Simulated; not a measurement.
# SnGe4: one candidate of a structure search, part 3 of 3

The task: take a trial cell of SnGe4 to zero force and stress.

DFT PBE, scalar-relativistic, plane waves, PAW. Earlier steps stand in the parts before.

## (4) Full relaxation

The end of the coarse run is made exact in the group found at a tolerance of 0.06 Å and reduced to its primitive cell.

The input, input.yaml:

```yaml
crystal:
  lattice:
    - [1.6300219708, 0.9410936236, 11.7434613543]
    - [-1.6300219708, 0.9410936236, 11.7434613543]
    - [0.0, -1.8821872472, 11.7434613543]
  atoms:
    - { symbol: Sn, position: [0.5, 0.5, 0.5] }
    - { symbol: Ge, position: [0.090872865, 0.090872865, 0.090872865] }
    - { symbol: Ge, position: [0.6999945963, 0.6999945963, 0.6999945963] }
    - { symbol: Ge, position: [0.3000054037, 0.3000054037, 0.3000054037] }
    - { symbol: Ge, position: [0.909127135, 0.909127135, 0.909127135] }
basis:
  ecutwfc: 420
kpoints:
  mp_grid: { grid: [12, 12, 12] }
hamiltonian:
  xc: pbe
scf:
  occupations: { method: gaussian, width: 0.1 }
output:
  forces: true
  stress: true
  eigenvalues: true
relax:
  adjacent_minimum: "off"
  f_tol: 0.01
  max_steps: 80
  cell: { stress_tol: 0.05 }
```

On the command line:

```
> dft run input.yaml --threads 1 --pin off --max-ram 2560MiB --backend cpu --events-out ev --progress --plain --runs-dir out
```

Log:

```text
Warning: RAYON_NUM_THREADS=1 ignored (pool sized by the plan → 1); use --threads N
basis.fft_grid_basis auto: the FFT boxes are laid along the combinations [[1, 0, -1], [0, 1, -1], [0, 0, 1]] of the cell's own vectors, 3.260, 3.260 and 11.893 Å long. The dense box has 24×24×80 points. Along the cell's own vectors, as sized, it would have 80×80×80, 11.11 times as many. Of the 12 symmetry operations that the crystal satisfies within crystal.symmetry.tolerance (time reversal apart; of a slab, those that keep its plane) the dense box along the cell's own vectors carries 12, and the one as laid loses 8 of those. basis.fft_grid_basis: typed keeps the cell's own vectors: state it where this run's energies or levels are differenced outside the engine with another run's, or held beside a run that keeps those vectors.
Engine: dft, x86_64-unknown-linux-gnu
Pseudopotentials: kind: paw
Pseudopotential: Sn, paw, valence charge 14, recommended cutoff 420 eV (normal), Sn.paw
Pseudopotential: Ge, paw, valence charge 14, recommended cutoff 420 eV (normal), Ge.paw
Functional definition: PBE
  parameter kappa = 0.804
  parameter beta = 0.06672455060314922
  exchange = pbe_x(kappa = kappa, mu = beta*pi^2/3)
  correlation = pbe_c(beta = beta)
Crystal: 5 atoms, lattice volume = 108.087 Å³
Basis set: ecut = 420 eV, 2151 PW (Γ), FFT grids on a1−a3, a2−a3, a3, exchange–correlation on 48×48×160 points (8 copies of the dense FFT grid, shifted against one another)
Bands: 42, of which v1, the nominal top of the filled ones, is band 35 counted from 1 (34 counted from 0)
Symmetry: 12 space group operations
Space group: R-3m (ITA 166), of the structure as read, at distance tolerance 4.8e-5 Å
k-points: 189 of 1728
Non-local potential: Sn, projectors of the file, l = 0: 2, l = 1: 2, l = 2: 2, l = 3: 2
Non-local potential: Ge, projectors of the file, l = 0: 2, l = 1: 2, l = 2: 3, l = 3: 1
PAW form: soft (Blöchl's): semilocal exchange-correlation on the pseudo side does not see the compensation charge
PAW one-centre angular grid: Sn, 590 points (default); XC on 64 Gauss nodes
PAW one-centre angular grid: Ge, 590 points (default); XC on 64 Gauss nodes
Initial density: superposition of atomic densities (neutral atoms: chi_scale 0, normalization atom), corrected by the library's trained network
Initial wavefunctions: pseudopotential atomic-orbital guess
Functional: x = pbe(κ = 0.804, μ = 0.2195149727645171), c = pbe(β = 0.06672455060314922)
SCF iter   1: F=—  HF=-23202.596019 eV  |F-HF|=—  |Δ(HF+E_count)|=         —  Δρ=1.52e-3  dr2=1.85e-2  ethr=1.77e-3  ⟨swp⟩=6.5  Hψ=29856  notcnv=0
preconditioner: auto → Kerker (q_TF=auto, 2.538 Å⁻¹)  [metal: Δε(μ)=0.009 eV  Ē_g=21.290 eV  σ=0.100 eV  W_gap=0.05  n_scr=32 (ndim 8)  ℏωp=29.9 eV  f_vac=0.000  D(μ)=2.58/eV (n_scr^D=6)]
SCF iter   2: F=—  HF=-23202.593454 eV  |F-HF|=—  |Δ(HF+E_count)|=   2.56e-3  Δρ=1.05e-3  dr2=8.70e-3  ethr=2.64e-5  ⟨swp⟩=1.5  Hψ=9747  notcnv=0
SCF iter   3: F=—  HF=-23202.593242 eV  |F-HF|=—  |Δ(HF+E_count)|=   2.12e-4  Δρ=5.93e-4  dr2=1.03e-3  ethr=1.24e-5  ⟨swp⟩=2.6  Hψ=14123  notcnv=0
SCF iter   4: F=—  HF=-23202.592873 eV  |F-HF|=—  |Δ(HF+E_count)|=   3.68e-4  Δρ=2.83e-4  dr2=8.36e-5  ethr=1.47e-6  ⟨swp⟩=2.0  Hψ=13268  notcnv=0
SCF iter   5: F=—  HF=-23202.592886 eV  |F-HF|=—  |Δ(HF+E_count)|=   1.24e-5  Δρ=1.32e-4  dr2=1.70e-5  ethr=1.19e-7  ⟨swp⟩=3.0  Hψ=15297  notcnv=0
SCF iter   6: F=—  HF=-23202.592887 eV  |F-HF|=—  |Δ(HF+E_count)|=   1.10e-6  Δρ=6.22e-5  dr2=2.55e-6  ethr=2.43e-8  ⟨swp⟩=2.0  Hψ=14141  notcnv=0
SCF iter   7: F=—  HF=-23202.592885 eV  |F-HF|=—  |Δ(HF+E_count)|=   1.74e-6  Δρ=1.97e-5  dr2=2.91e-7  ethr=3.64e-9  ⟨swp⟩=2.0  Hψ=13671  notcnv=0
SCF iter   8: F=-23202.592885 eV  HF=-23202.592885 eV  |F-HF|=8.22e-8  |Δ(HF+E_count)|=   1.30e-7  Δρ=6.61e-6  dr2=4.31e-8  ethr=1.43e-10  ⟨swp⟩=7.7  Hψ=30744  notcnv=0
SCF 1 converged in 8 iterations: F = -23202.592885 eV  dr2 = 4.31e-8
relax step   1: F+E_penalty+E_count = -23202.59288489 eV  Δ(F+E_penalty+E_count) = +0.000e0 eV  max|allowed force component| = 2.255e-1 eV/Å  Δτ_max = 0.0000 Å  P = +0.405 GPa  Ω = 108.087 Å³  (8 SCF iters, dr2 threshold 1.00e-7 eV, accepted)
Crystal: 5 atoms, lattice volume = 108.108 Å³
Initial density: handed on by an earlier stage of this run
Initial wavefunctions: those handed on with the density
iter 1 solved again at ethr=4.58e-6 eV; its pass at ethr=3.10e-3 eV (dr2=3.21e-3 eV) is discarded
SCF iter   1: F=—  HF=-23202.610456 eV  |F-HF|=—  |Δ(HF+E_count)|=         —  Δρ=1.19e-3  dr2=3.13e-3  ethr=4.58e-6  ⟨swp⟩=2.4  Hψ=34381  notcnv=0
preconditioner: auto → Kerker (q_TF=auto, 2.538 Å⁻¹)  [metal: Δε(μ)=0.014 eV  Ē_g=21.272 eV  σ=0.100 eV  W_gap=0.08  n_scr=32 (ndim 8)  ℏωp=29.9 eV  f_vac=0.000  D(μ)=2.38/eV (n_scr^D=6)]
SCF iter   2: F=—  HF=-23202.610286 eV  |F-HF|=—  |Δ(HF+E_count)|=   1.69e-4  Δρ=7.70e-4  dr2=1.52e-3  ethr=4.46e-6  ⟨swp⟩=1.0  Hψ=7938  notcnv=0
SCF iter   3: F=—  HF=-23202.610091 eV  |F-HF|=—  |Δ(HF+E_count)|=   1.96e-4  Δρ=1.39e-4  dr2=2.97e-5  ethr=2.18e-6  ⟨swp⟩=2.0  Hψ=8897  notcnv=0
SCF iter   4: F=—  HF=-23202.610117 eV  |F-HF|=—  |Δ(HF+E_count)|=   2.64e-5  Δρ=6.82e-5  dr2=5.70e-6  ethr=4.24e-8  ⟨swp⟩=2.0  Hψ=14500  notcnv=0
SCF iter   5: F=—  HF=-23202.610117 eV  |F-HF|=—  |Δ(HF+E_count)|=   3.78e-7  Δρ=1.89e-5  dr2=6.42e-7  ethr=8.14e-9  ⟨swp⟩=2.0  Hψ=13288  notcnv=0
SCF iter   6: F=-23202.610117 eV  HF=-23202.610117 eV  |F-HF|=1.57e-8  |Δ(HF+E_count)|=  4.18e-10  Δρ=5.54e-6  dr2=4.72e-8  ethr=7.14e-10  ⟨swp⟩=5.5  Hψ=27771  notcnv=0
the search or the solves at the SCF's close seem to have found levels that the self-consistency loop had missed (the run counts 1). By its estimate they hold under 1e-12 electrons; where the run keeps them, the occupations were computed again with them
SCF 2 converged in 6 iterations: F = -23202.610117 eV  dr2 = 4.72e-8
relax step   2: F+E_penalty+E_count = -23202.61011655 eV  Δ(F+E_penalty+E_count) = -1.723e-2 eV  max|allowed force component| = 1.015e-1 eV/Å  Δτ_max = 0.0262 Å  P = +0.014 GPa  Ω = 108.108 Å³  energy of the carried Pulay correction = -3.965e-6 eV  (6 SCF iters, dr2 threshold 5.00e-7 eV, accepted)
Crystal: 5 atoms, lattice volume = 106.904 Å³
Basis set: ecut = 420 eV, 2127 PW (Γ), FFT grids on a1−a3, a2−a3, a3, exchange–correlation on 48×48×160 points (8 copies of the dense FFT grid, shifted against one another)
iter 1 solved again at ethr=9.04e-6 eV; its pass at ethr=3.10e-3 eV (dr2=6.33e-3 eV) is discarded
SCF iter   1: F=—  HF=-23202.620860 eV  |F-HF|=—  |Δ(HF+E_count)|=         —  Δρ=1.61e-3  dr2=6.32e-3  ethr=9.04e-6  ⟨swp⟩=1.3  Hψ=39977  notcnv=0
preconditioner: auto → Kerker (q_TF=auto, 2.542 Å⁻¹)  [metal: Δε(μ)=0.030 eV  Ē_g=21.295 eV  σ=0.100 eV  W_gap=0.17  n_scr=32 (ndim 8)  ℏωp=30.0 eV  f_vac=0.000  D(μ)=2.39/eV (n_scr^D=6)]
SCF iter   2: F=—  HF=-23202.620577 eV  |F-HF|=—  |Δ(HF+E_count)|=   2.82e-4  Δρ=1.04e-3  dr2=3.16e-3  ethr=9.03e-6  ⟨swp⟩=1.0  Hψ=7938  notcnv=0
SCF iter   3: F=—  HF=-23202.620268 eV  |F-HF|=—  |Δ(HF+E_count)|=   3.09e-4  Δρ=1.90e-4  dr2=7.08e-5  ethr=4.51e-6  ⟨swp⟩=1.8  Hψ=8365  notcnv=0
SCF iter   4: F=—  HF=-23202.620228 eV  |F-HF|=—  |Δ(HF+E_count)|=   3.94e-5  Δρ=1.01e-4  dr2=1.15e-5  ethr=1.01e-7  ⟨swp⟩=2.0  Hψ=14477  notcnv=0
SCF iter   5: F=—  HF=-23202.620229 eV  |F-HF|=—  |Δ(HF+E_count)|=   2.01e-7  Δρ=2.51e-5  dr2=9.36e-7  ethr=1.65e-8  ⟨swp⟩=2.6  Hψ=12900  notcnv=0
SCF iter   6: F=-23202.620229 eV  HF=-23202.620229 eV  |F-HF|=2.25e-8  |Δ(HF+E_count)|=   3.58e-8  Δρ=8.14e-6  dr2=1.00e-7  ethr=7.14e-10  ⟨swp⟩=5.7  Hψ=29388  notcnv=0
SCF 3 converged in 6 iterations: F = -23202.620229 eV  dr2 = 1.00e-7
relax step   3: F+E_penalty+E_count = -23202.62022864 eV  Δ(F+E_penalty+E_count) = -1.011e-2 eV  max|allowed force component| = 3.707e-2 eV/Å  Δτ_max = 0.0488 Å  P = +0.270 GPa  Ω = 106.904 Å³  energy of the carried Pulay correction = +2.294e-4 eV  (6 SCF iters, dr2 threshold 5.00e-7 eV, accepted)
[... 10 lines left out ...]
relax step   4: F+E_penalty+E_count = -23202.62279146 eV  Δ(F+E_penalty+E_count) = -2.563e-3 eV  max|allowed force component| = 2.940e-2 eV/Å  Δτ_max = 0.0076 Å  P = -0.129 GPa  Ω = 107.590 Å³  energy of the carried Pulay correction = +9.602e-5 eV  (5 SCF iters, dr2 threshold 5.00e-7 eV, accepted)
[... 10 lines left out ...]
relax step   5: F+E_penalty+E_count = -23202.62482414 eV  Δ(F+E_penalty+E_count) = -2.033e-3 eV  max|allowed force component| = 1.572e-2 eV/Å  Δτ_max = 0.0030 Å  P = -0.128 GPa  Ω = 107.494 Å³  energy of the carried Pulay correction = +1.147e-4 eV  (5 SCF iters, dr2 threshold 1.82e-7 eV, accepted)
[... 9 lines left out ...]
relax step   6: F+E_penalty+E_count = -23202.62516574 eV  Δ(F+E_penalty+E_count) = -3.416e-4 eV  max|allowed force component| = 1.583e-3 eV/Å  Δτ_max = 0.0061 Å  P = -0.027 GPa  Ω = 107.263 Å³  energy of the carried Pulay correction = +1.595e-4 eV  (5 SCF iters, dr2 threshold 5.34e-8 eV, accepted)
Basis set: ecut = 420 eV, 2123 PW (Γ), FFT grids on a1−a3, a2−a3, a3, exchange–correlation on 48×48×180 points (8 copies of the dense FFT grid, shifted against one another)
Initial wavefunctions: pseudopotential atomic-orbital guess (no wavefunctions were taken with the density)
iter 1 solved again at ethr=1.73e-7 eV; its pass at ethr=3.10e-3 eV (dr2=1.21e-4 eV) is discarded
SCF iter   1: F=—  HF=-23202.621362 eV  |F-HF|=—  |Δ(HF+E_count)|=         —  Δρ=8.38e-4  dr2=1.61e-5  ethr=1.73e-7  ⟨swp⟩=2.9  Hψ=47413  notcnv=0
preconditioner: auto → Kerker (q_TF=auto, 2.541 Å⁻¹)  [metal: Δε(μ)=0.004 eV  Ē_g=21.310 eV  σ=0.100 eV  W_gap=0.02  n_scr=32 (ndim 8)  ℏωp=30.0 eV  f_vac=0.000  D(μ)=2.44/eV (n_scr^D=6)]
SCF iter   2: F=—  HF=-23202.624146 eV  |F-HF|=—  |Δ(HF+E_count)|=   2.78e-3  Δρ=4.25e-4  dr2=4.13e-6  ethr=2.30e-8  ⟨swp⟩=1.8  Hψ=8332  notcnv=0
SCF iter   3: F=—  HF=-23202.625095 eV  |F-HF|=—  |Δ(HF+E_count)|=   9.48e-4  Δρ=1.13e-5  dr2=1.40e-8  ethr=5.90e-9  ⟨swp⟩=1.0  Hψ=7941  notcnv=0
SCF iter   4: F=—  HF=-23202.625095 eV  |F-HF|=—  |Δ(HF+E_count)|=   5.27e-7  Δρ=1.85e-6  dr2=7.82e-9  ethr=2.00e-11  ⟨swp⟩=2.0  Hψ=14519  notcnv=0
SCF iter   5: F=—  HF=-23202.625095 eV  |F-HF|=—  |Δ(HF+E_count)|=  5.13e-10  Δρ=7.76e-7  dr2=2.38e-9  ethr=1.12e-11  ⟨swp⟩=2.0  Hψ=14502  notcnv=0
SCF iter   6: F=—  HF=-23202.625095 eV  |F-HF|=—  |Δ(HF+E_count)|=  1.46e-10  Δρ=2.29e-7  dr2=2.38e-10  ethr=3.40e-12  ⟨swp⟩=1.3  Hψ=8017  notcnv=0
SCF iter   7: F=-23202.625095 eV  HF=-23202.625095 eV  |F-HF|=7.28e-12  |Δ(HF+E_count)|=  3.64e-12  Δρ=6.55e-8  dr2=1.43e-11  ethr=1.00e-12  ⟨swp⟩=4.5  Hψ=23850  notcnv=0
SCF 7 converged in 7 iterations: F = -23202.625095 eV  dr2 = 1.43e-11
relax step   7: F+E_penalty+E_count = -23202.62509503 eV  Δ(F+E_penalty+E_count) = +7.071e-5 eV  max|allowed force component| = 1.647e-3 eV/Å  Δτ_max = 0.0000 Å  P = -0.022 GPa  Ω = 107.263 Å³  stress off target by 3.31e-2 GPa  SCF on the basis re-selected at this cell (its energy is not comparable with the rows above)  (7 SCF iters)
basis re-selected at this cell: Δ(F+E_penalty+E_count) = +7.071e-5 eV, ΔP = +0.004 GPa vs the last step (what re-selecting the basis moved, of the pressure what is left beyond the Pulay correction that the steps carried, after the strain that the cell walked since its last selection, with what the two solves' SCF thresholds leave and, on support functions, any second-order correction that the steps lacked; it is no measure of the basis error at this ecutwfc). The dense FFT grid was sized anew with the basis: this SCF ran on 24×24×90 points, the steps before it on 24×24×80, so part of this shift can come from that change (see relax.cell in the input reference). This SCF's stress stands 3.31e-2 GPa from its target on what of the cell is left free (relax.cell.stress_tol is 5.00e-2 GPa) and its largest allowed force component is 1.65e-3 eV/Å (relax.f_tol is 1.00e-2 eV/Å): within both
SCF converged after 7 iterations
Free energy (F): -23202.625095 eV
Harris-Foulkes:  -23202.625095 eV  (|F-HF|=7.28e-12)
Internal energy: -23202.612872 eV  (E = F + TS)
E sigma→0 (E₀):  -23202.618984 eV
Entropy (-TS):   -0.012223 eV (-2.445 meV/atom)
Fermi energy:    10.468477 eV
--- Per-component energies (eV) ---
  E_band       = -575.959949
  E_kinetic    = 624.330472
  E_local      = -9771.233350  (includes V_loc(G=0)·N_el)
  E_nonlocal   = 1625.528717
  E_hartree    = 4436.023581
  E_xc         = -684.297573
  E_vxc        = -352.931030  (∫ρ·V_xc dr)
  E_paw        = -12197.532294  (= ΣΔE_a)
  E_vpaw       = -1573.703026  (= ΣTr[D̂ρ^β])
  E_aug_tail   = 0.001153  (compensation charges beyond the density's cutoff)
  E_ewald      = -7235.433577
  E_smearing   = -0.012223  (= −TS)
  E_closure    = -0.000000  (closes the sum)
  Σ components = -23202.625095   (vs F -23202.625095, Δ=0.00e0)
--- Forces (eV/Å), atoms counted from 1 ---
  atom   1  Sn    -0.00000000     0.00000000     0.00000000
  atom   2  Ge    -0.00000000    -0.00000000    -0.00114492
  atom   3  Ge     0.00000000    -0.00000000     0.00164682
  atom   4  Ge    -0.00000000     0.00000000    -0.00164682
  atom   5  Ge     0.00000000     0.00000000     0.00114492
  max |Σ_I F_I| component: 1.11e-18 eV/Å
--- Stress (GPa, compression-positive) ---
       -0.033095      -0.000000      -0.000000
       -0.000000      -0.033095      -0.000000
       -0.000000      -0.000000      -0.000700
  P = ⅓ Tr σ = -0.0223 GPa (-0.223 kbar)
--- Band table (eV; the first three rows and the last of 189) ---
  k-point 0: bands = ["-14.3339", "-14.3339", "-14.3231", "-14.3231", "-14.3132", "-14.3052", "-14.3008", "-14.3008", "-14.2964", "-14.2964", "-14.2711", "-14.2710", "-14.2635", "-14.2635", "-14.2613", "-14.2613", "-14.2326", "-14.2326", "-14.2208", "-14.2208", "-11.2107", "-11.1829", "-11.1829", "-11.0414", "-11.0414", "-2.0699", "-1.2037", "-0.6055", "1.8911", "2.3617", "7.5629", "7.7104", "14.0104", "14.7144", "15.4032", "15.4032", "15.7537", "15.7537", "16.6959", "16.6959", "17.3065", "17.3065"]
  k-point 1: bands = ["-14.3347", "-14.3322", "-14.3247", "-14.3196", "-14.3121", "-14.3094", "-14.3016", "-14.3002", "-14.2943", "-14.2898", "-14.2704", "-14.2699", "-14.2640", "-14.2627", "-14.2611", "-14.2595", "-14.2332", "-14.2323", "-14.2231", "-14.2205", "-11.2036", "-11.1831", "-11.1680", "-11.0499", "-11.0433", "-1.9364", "-1.0757", "-0.4621", "1.9986", "2.5100", "7.5827", "7.9366", "13.9354", "14.0238", "14.4043", "14.8445", "15.1215", "15.4307", "15.6403", "16.4188", "16.7471", "17.5060"]
  k-point 2: bands = ["-14.3378", "-14.3287", "-14.3286", "-14.3148", "-14.3100", "-14.3088", "-14.3038", "-14.2989", "-14.2889", "-14.2798", "-14.2716", "-14.2682", "-14.2614", "-14.2602", "-14.2579", "-14.2550", "-14.2341", "-14.2316", "-14.2284", "-14.2195", "-11.2108", "-11.1572", "-11.1268", "-11.0727", "-11.0484", "-1.5371", "-0.6923", "-0.0330", "2.3251", "2.9424", "7.7734", "8.4466", "11.7393", "12.3276", "13.2784", "13.9571", "14.0933", "14.5787", "15.0633", "15.3273", "15.8584", "15.9503"]
  k-point 188: bands = ["-14.3339", "-14.3339", "-14.3231", "-14.3231", "-14.3132", "-14.3051", "-14.3008", "-14.3008", "-14.2965", "-14.2965", "-14.2712", "-14.2708", "-14.2635", "-14.2635", "-14.2613", "-14.2613", "-14.2324", "-14.2324", "-14.2209", "-14.2209", "-11.2107", "-11.1829", "-11.1829", "-11.0414", "-11.0414", "-1.9774", "-1.5507", "0.2279", "0.5660", "3.6526", "5.6358", "10.7292", "10.8676", "15.3940", "15.3940", "15.7864", "15.7864", "16.5934", "16.5934", "17.4441", "17.4441", "17.4676"]
--- Relaxed structure (6 steps of the walk, 6 accepted, 1 SCFs on fresh bases) ---
  F+E_penalty+E_count = -23202.62509503 eV   max|allowed force component| = 1.647e-3 eV/Å   (the final SCF, on the basis selected at the relaxed cell)
  cell:  # Å, volume = 107.2634 Å³
    - [1.596294086790755, 0.9216208207144512, 12.151642577897146]
    - [-1.596294086790755, 0.9216208207144512, 12.151642577897146]
    - [2.1485739088109788e-32, -1.8432416414289023, 12.151642577897146]
  atoms:
    - { symbol: Sn, position: [0.49999999999999994, 0.49999999999999994, 0.49999999999999994] }
    - { symbol: Ge, position: [0.09330853407532322, 0.09330853407532322, 0.09330853407532322] }
    - { symbol: Ge, position: [0.699171073774531, 0.699171073774531, 0.699171073774531] }
    - { symbol: Ge, position: [0.3008289262254689, 0.3008289262254689, 0.3008289262254689] }
    - { symbol: Ge, position: [0.9066914659246769, 0.9066914659246769, 0.9066914659246769] }
```

Run time: 1.9 min. Hardware: 1 thread of AMD EPYC 9R45 (Zen 5), shared host; peak memory 0.88 GiB.

The steps of the relaxation:

```csv
step,E - E(step 1) (eV/cell),largest force component (eV/Å),pressure (GPa),volume (Å³)
1,0.0000,0.2255,0.41,108.09
2,-0.0172,0.1015,0.01,108.11
3,-0.0273,0.0371,0.27,106.90
4,-0.0299,0.0294,-0.13,107.59
5,-0.0319,0.0157,-0.13,107.49
6,-0.0323,0.0016,-0.03,107.26
7,-0.0322,0.0016,-0.02,107.26
```

Step 1 is the start. Step 7 repeats the geometry before it on a plane-wave basis chosen anew for that cell, so its energy need not be comparable with the rows above.

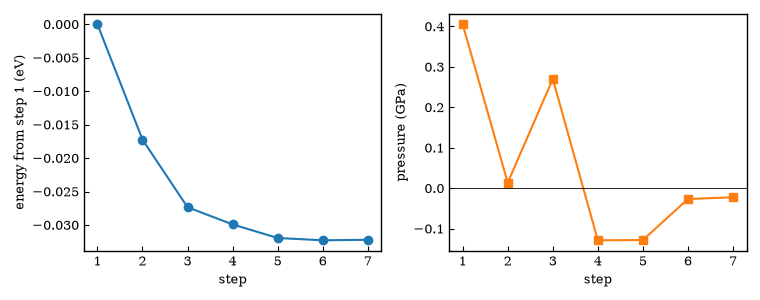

Energy and pressure along the relaxation.

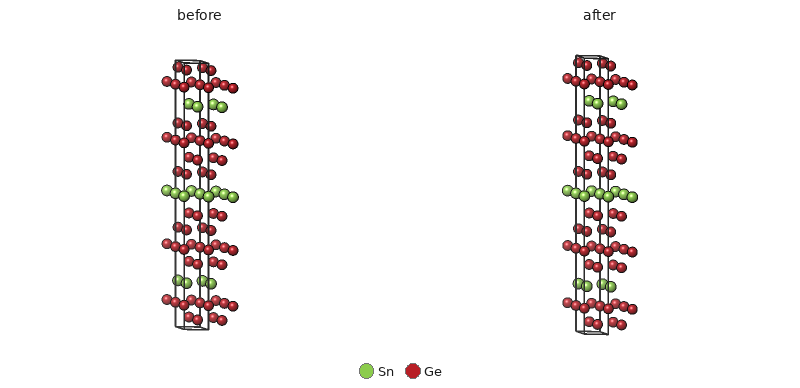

The structure before (left) and after (right) the relaxation, drawn at the same scale.

Lengths and angles in the start's conventional setting:

|  | before | after | change |
| --- | --- | --- | --- |
| a (Å) | 3.260 | 3.193 | -2.1 % |
| b (Å) | 3.260 | 3.193 | -2.1 % |
| c (Å) | 35.230 | 36.455 | +3.5 % |
| volume (Å³/atom) | 21.62 | 21.45 | -0.8 % |
| shortest distance (Å) | 2.766 | 2.883 | +4.2 % |
| space group (0.01 Å) | R-3m | R-3m | same |

Forces and stress were held to the start's 12 operations: a distortion of lower symmetry was not tested.

## (5) Changed: mp_grid.shift [0.5, 0.5, 0.5], occupations.method cold, occupations.width 0.005

The input, input.yaml:

```yaml
crystal:
  lattice:
    - [1.5962940868, 0.9216208207, 12.1516425779]
    - [-1.5962940868, 0.9216208207, 12.1516425779]
    - [0.0, -1.8432416414, 12.1516425779]
  atoms:
    - { symbol: Sn, position: [0.5, 0.5, 0.5] }
    - { symbol: Ge, position: [0.0933085341, 0.0933085341, 0.0933085341] }
    - { symbol: Ge, position: [0.6991710738, 0.6991710738, 0.6991710738] }
    - { symbol: Ge, position: [0.3008289262, 0.3008289262, 0.3008289262] }
    - { symbol: Ge, position: [0.9066914659, 0.9066914659, 0.9066914659] }
basis:
  ecutwfc: 420
kpoints:
  mp_grid: { grid: [12, 12, 12], shift: [0.5, 0.5, 0.5] }
hamiltonian:
  xc: pbe
scf:
  occupations: { method: cold, width: 0.005 }
output:
  forces: true
  eigenvalues: true
  stress: true
```

On the command line:

```
> dft run input.yaml --threads 1 --pin off --max-ram 2560MiB --backend cpu --events-out ev --progress --plain --runs-dir out
```

Log (excerpt; [...] marks lines left out):

```text
Warning: RAYON_NUM_THREADS=1 ignored (pool sized by the plan → 1); use --threads N
[...]
Pseudopotentials: kind: paw
Pseudopotential: Sn, paw, valence charge 14, recommended cutoff 420 eV (normal), Sn.paw
Pseudopotential: Ge, paw, valence charge 14, recommended cutoff 420 eV (normal), Ge.paw
Functional definition: PBE
[...]
Crystal: 5 atoms, lattice volume = 107.263 Å³
[...]
  atom   2  Ge     0.00000000    -0.00000000     0.02182398
  atom   3  Ge     0.00000000    -0.00000000    -0.01198650
  atom   4  Ge    -0.00000000     0.00000000     0.01198650
  atom   5  Ge    -0.00000000     0.00000000    -0.02182398
[...]
--- Stress (GPa, compression-positive) ---
       -0.212884      -0.000000      -0.000000
       -0.000000      -0.212884       0.000000
       -0.000000       0.000000       0.318755
  P = ⅓ Tr σ = -0.0357 GPa (-0.357 kbar)
--- Band table (eV; the first three rows and the last of 182) ---
[...]
```

Run time: 17 s. Hardware: 1 thread of AMD EPYC 9R45 (Zen 5), shared host; peak memory 0.8 GiB.

| run | ending | energy change | pressure (GPa) | gap (eV) | force (eV/Å) | cycles | time |
| --- | --- | --- | --- | --- | --- | --- | --- |
| step 4 | converged | 0 | 0.0 | 0.00 | 0.00 | - | 1.9 min |
| variant | converged | +0.1 meV/atom (σ→0) | 0.0 | 0.00 | 0.02 | 8 | 17 s |

Changing the k-point mesh and smearing moves the energy by +0.1 meV/atom (σ→0 values), and the largest force goes from 0.00 to 0.02 eV/Å. More than one kind of setting changed, and this run alone doesn't tell their shares apart.

## (6) What came out

This closing draws on all 3 parts. Changes of volume or cell count from the first structure of part 1.

| quantity | value |
| --- | --- |
| symmetry at the end (tolerance 0.05 Å) | space group R-3m (No. 166) |
| conventional cell | a = 3.193 Å, b = 3.193 Å, c = 36.455 Å, α = 90.00°, β = 90.00°, γ = 120.00° |
| volume | 21.45 Å³/atom |
| energy over the elements, grey Sn | +0.30 eV/atom |
| gap on the mesh | none (metal) |

What this shows: The space group R-3m (No. 166) is kept, and the volume per atom grows by 2.0 % from the first guess. With a positive formation energy it can't be a ground state. No finished test with a distortion of lower symmetry is shown, so the end may be a saddle point.
